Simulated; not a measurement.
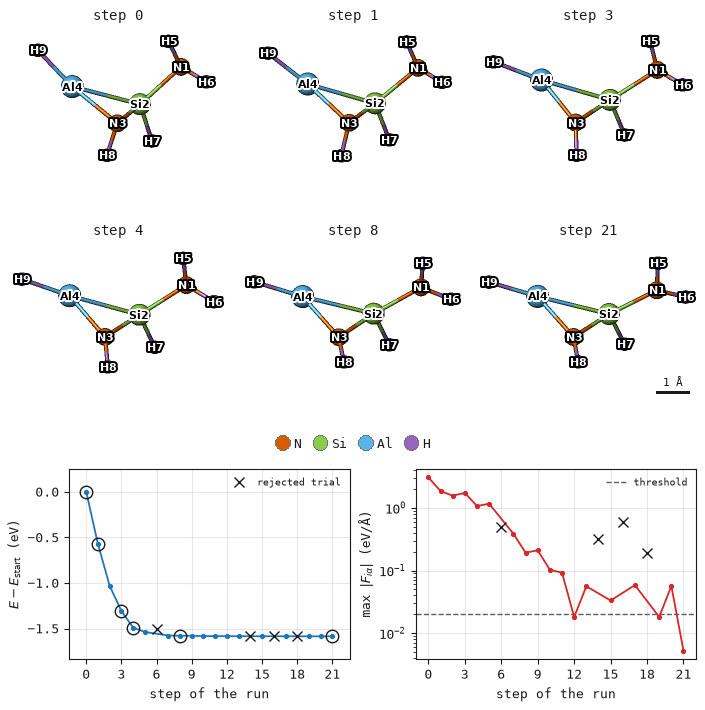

Frames of a relaxation of AlSiN₂H₅, marked on the history of the run. A ball-and-stick model, seen from a free direction.

The run was meant to prepare an end point of a later path (hydrogen shift) calculation, from a guessed geometry; whether the relaxed structure still is that end point isn't judged here.

All numbers below come from RKS PBE0/6-31G*.

Input file:
```yaml
crystal:
  periodic: [false, false, false]
  atoms:
    - { symbol: "N", position_ang: [0.0498, 1.7785, -0.0681] }
    - { symbol: Si, position_ang: [0.6598, 0.2191, 0.367] }
    - { symbol: "N", position_ang: [-0.7201, -0.9433, 0.6079] }
    - { symbol: Al, position_ang: [0.1401, -1.5105, -1.0457] }
    - { symbol: H, position_ang: [-0.6188, 1.6725, -0.924] }
    - { symbol: H, position_ang: [-0.6122, 2.1419, 0.708] }
    - { symbol: H, position_ang: [1.6075, 0.2045, 1.5212] }
    - { symbol: H, position_ang: [-0.3331, -1.6202, 1.3304] }
    - { symbol: H, position_ang: [-0.0845, -1.9888, -2.5137] }
basis:
  gaussian: { orbitals: "6-31G*" }
hamiltonian:
  xc: pbe0
relax:
  f_tol: 0.02
  max_steps: 50
```

Launched with:
```bash
dft run input.yaml --threads 1 --pin off --max-ram 2048MiB --backend cpu --events-out ev --progress --plain --runs-dir out
```

> Describe the path.

The energy falls by 1.585 eV in 17 accepted moves (21 points after the start). Largest force component: 3.1 eV/Å at the start, 0.0052 eV/Å at the end. The line search rejected the trial steps at points 6, 14, 16, 18 of the run, counted from 0. The forces were under the threshold at step 12 (counted from 0), but the run went on from there. H9 moves most after the best rigid fit: 0.78 Å. Largest moves by element: H 0.78 Å, N 0.51 Å, Al 0.28 Å, Si 0.19 Å. Near-neighbour distances that change, for instance: N3–Al4 1.948 → 1.801 Å, N1–H5 1.091 → 1.009 Å, N1–H6 1.083 → 1.009 Å, Si2–N3 1.820 → 1.761 Å. Among the angles between lasting bonds that change: Al4–N3–H8 103.3° → 148.0°, Si2–Al4–H9 147.5° → 177.3°, Si2–N3–H8 102.7° → 130.7°. From step 0 to 1: H9 moves most (0.19 Å), energy −0.574 eV. From step 1 to 3: H9 moves most (0.39 Å), energy −0.734 eV. From step 3 to 4: H atoms move most (0.20 Å), energy −0.181 eV. From step 4 to 8: H6 moves most (0.35 Å), energy −0.089 eV. From step 8 to 21: N1 moves most (0.15 Å), energy −0.007 eV.

```
step  E − E(0), eV  largest force component, eV/Å      note
   0        0.0000                         3.0698          
   1       -0.5739                         1.8568          
   2       -1.0326                         1.5704          
   3       -1.3082                         1.7353          
   4       -1.4895                         1.0716          
   5       -1.5375                         1.1680          
   6       -1.5067                         0.4893  rejected
   7       -1.5761                         0.3864          
   8       -1.5785                         0.1931          
   9       -1.5790                         0.2103          
  10       -1.5826                         0.1028          
  11       -1.5831                         0.0924          
  12       -1.5835                         0.0181          
  13       -1.5839                         0.0561          
  14       -1.5834                         0.3174  rejected
  15       -1.5843                         0.0333          
  16       -1.5797                         0.5972  rejected
  17       -1.5846                         0.0585          
  18       -1.5843                         0.1920  rejected
  19       -1.5851                         0.0182          
  20       -1.5853                         0.0568          
  21       -1.5854                         0.0052
```

The PBE0/6-31G* relaxation behind this (9 atoms in its input) took 2.7 min (wall time) on one thread of Intel Xeon Platinum 8259CL (Skylake/Cascade Lake), with a peak memory of 0.17 GiB. The host was shared, and the program was a development build.
